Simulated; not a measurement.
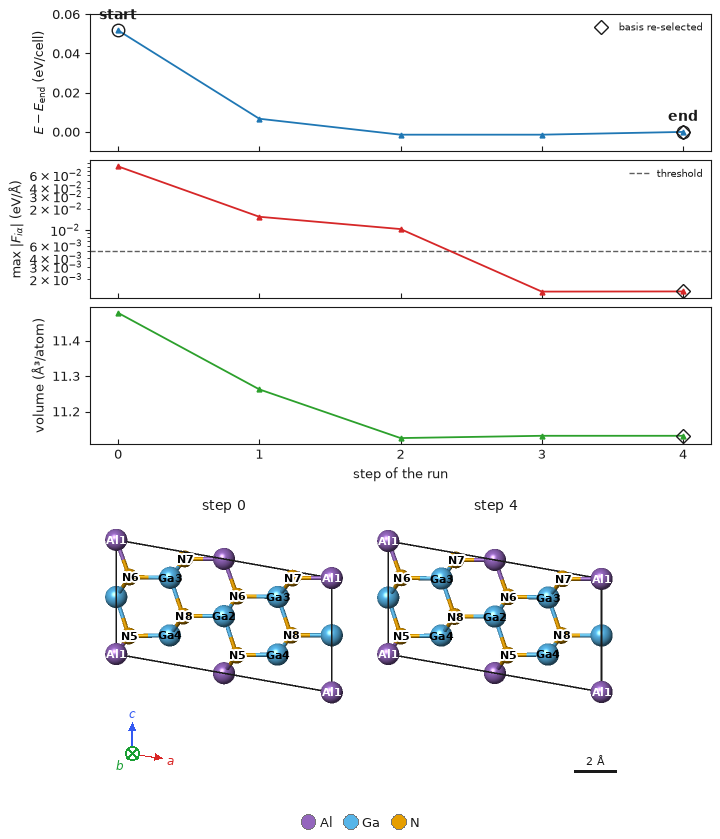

First and last geometry of a relaxation of a crystal of AlGa3N4 (a generated structure, set up in Cm), with the history of the run. A ball-and-stick model of the conventional cell (2 times the calculation's cell), seen along the b axis. Lengths and directions refer to the drawn axes.

The calculation used DFT, r2SCAN, plane waves, PAW. Settings: plane-wave cutoff 500 eV; k-point mesh 8 × 8 × 4; occupations fermi dirac; smearing width 0.02 eV; no spin polarisation; cell and atoms relaxed; force threshold 0.005 eV/Å.

**Read the history and describe the run.**

It converged. The largest moves relative to the cell, 0.004 Å, are those of N5 and N7. N5 goes along [1 0 3]. Largest moves by element: N 0.004 Å, Ga 0.001 Å. Al stays in place. The drawn cell changes as follows: a 10.582 → 10.474 Å (−1.0 %), b 3.191 → 3.159 Å (−1.0 %), c 5.524 → 5.468 Å (−1.0 %); the volume changes by −3.0 %. Near-neighbour distances that change, for instance: Ga2–N5 1.984 → 1.961 Å, Ga2–N6 1.973 → 1.951 Å, Ga4–N7 1.965 → 1.945 Å, Ga3–N7 1.964 → 1.944 Å. The space group stays Cm (No. 8). After 3 accepted moves (4 points after the start) the energy has fallen by 51.8 meV per cell of the calculation. The largest force component goes from 0.08 to 0.0014 eV/Å. The pressure goes from −5.77 to −0.01 GPa. At 1 point the geometry stayed and the basis and grid were re-selected for the new cell (energy shift of 1.4 meV per cell of the calculation at most each time). The run took 61 s on 4 threads of Arm Neoverse V1, with other jobs on the host, peak memory 0.89 GiB.

```csv
step,"E − E(0), meV/atom","largest force component, eV/Å","pressure, GPa","volume, Å³/atom",note
0,0.00,0.0803,-5.77,11.478,
1,-5.63,0.0155,-2.29,11.262,
2,-6.65,0.0104,0.11,11.125,
3,-6.65,0.0013,0.00,11.132,
4,-6.48,0.0014,-0.01,11.132,"same geometry, new basis"
```
